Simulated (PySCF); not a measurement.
# Run report: SiHCl3, single-point calculation

- system: SiHCl3
- method: RPA (PBE)/def2-SVPD, RKS (PySCF 2.14.0)

The geometry comes from this level: PBE0-D4/def2-TZVP.

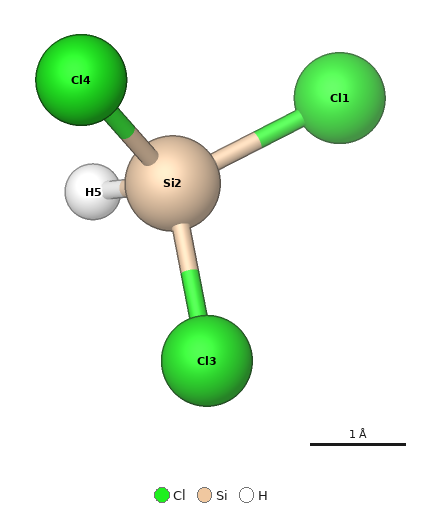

**Figure 1.** The input geometry (ball-and-stick view, seen at a tilt; atoms are numbered from 1 in the order of the input). Bond lengths as drawn: Cl–Si 2.03 Å and H–Si 1.47 Å.

### The input (input.py)
```python
from pyscf import gto, dft
from pyscf.gw.rpa import RPA

mol = gto.Mole()
mol.atom = '''
Cl     3.195395    -1.079846     1.685409
Si    -0.153635    -0.023981     0.142561
Cl     0.033448     3.654163    -0.928404
Cl    -0.899547    -2.211962    -2.918096
H     -2.175661    -0.338374     2.018511
'''
mol.unit = 'bohr'
mol.basis = 'def2-svpd'
mol.max_memory = 1860
mol.verbose = 3
mol.build()

ks = dft.RKS(mol)
ks.xc = 'pbe'
ks.conv_tol = 1e-10
ks.grids.level = 5
ks.kernel()
if not ks.converged:
    ks = ks.newton().run(ks.mo_coeff, ks.mo_occ)

rpa = RPA(ks, frozen=20)
rpa.kernel()
e_exx = ks.to_hf().energy_tot(ks.make_rdm1())
e_final = e_exx + rpa.e_corr
print('Final energy', e_final)
```

Hardware: 1 thread of Arm Neoverse V1, 24 GiB of memory available, shared host.

Launched with:
```bash
OMP_NUM_THREADS=1 python input.py
```

### Output
```
converged SCF energy = -1669.6204177028
E(RPA) = -1667.38182161874  E_corr = -0.858892368827287  E_hf = -1666.52292924992
Final energy -1668.4859597709942
```

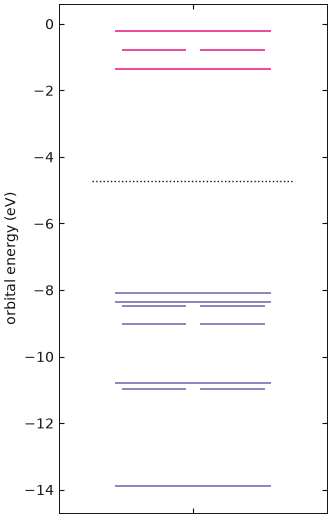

**Figure 2.** Orbital energies near the frontier (SCF reference); the dotted line parts filled from empty levels, and levels within 0.02 eV of each other stand side by side. Highest filled −8.09 eV, lowest empty −1.34 eV, 6.75 eV apart.

### Summary

```csv
quantity,value
outcome,converged
total energy,−1668.485960 hartree
SCF energy,−1669.620418 hartree
correlation energy,−0.858892 hartree
basis functions,113
HOMO of the SCF reference,−8.09 eV
LUMO of the SCF reference,−1.34 eV
wall time,21 s
peak memory,0.61 GiB
```
